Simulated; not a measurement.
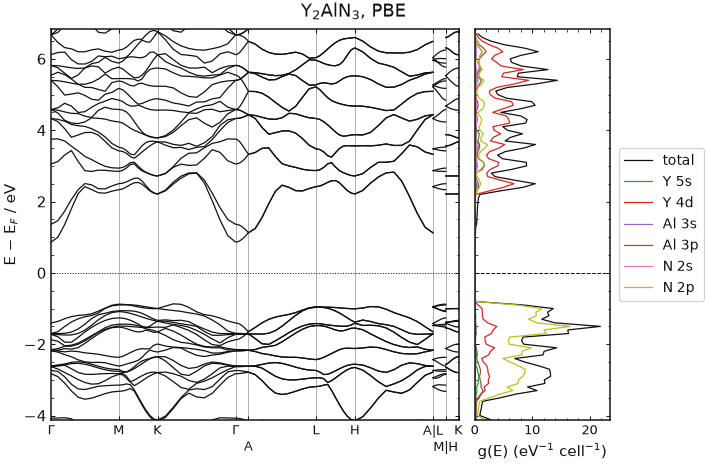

Band structure and density of states. Energies are counted from the Fermi level. The partial curves are projected on Löwdin-orthogonalised atomic shells.

What lattice type does the k path imply?

Answer. A hexagonal (primitive) lattice: the path Γ–M–K–Γ–A–L–H–A|L–M|H–K runs through the special points of its Brillouin zone.

The material is Y₂AlN₃, space group P6_3mc, 12 atoms in the cell.

DFT PBE, scalar-relativistic, plane waves, PAW, no spin polarisation, 12×12×2 k mesh, 420 eV cutoff, Gaussian smearing of 0.02 eV.

Read off the fundamental gap and say whether it is direct.

Answer. The bands leave a gap. The gap along this path is 1.73 eV and indirect, from the valence-band top between K and Γ to the conduction-band bottom at Γ; the smallest direct gap is 2.27 eV, at Γ.

What are the direct gaps at K, M and H?

Answer. The direct gaps are 3.21 eV at K, 3.21 eV at M and 3.22 eV at H.

Where is the tallest peak in the window, and which states make it?

Answer. The tallest peak in the window is at −1.5 eV; by projected weight it is N 2p (75 %) and Y 4d (20 %).

The structure is an invented one, so it need not be a known or stable phase.

Cost: the PBE single point behind this (12 atoms in its input) took 84 s of wall time on one thread of Intel Xeon 6975P-C (Granite Rapids), with a peak memory of 0.98 GiB. The command was `dft run input.yaml --threads 1 --pin off --max-ram 2560MiB --backend cpu --events-out ev --progress --plain --runs-dir out`. The host was shared, so the time is rough. The program was a development build.
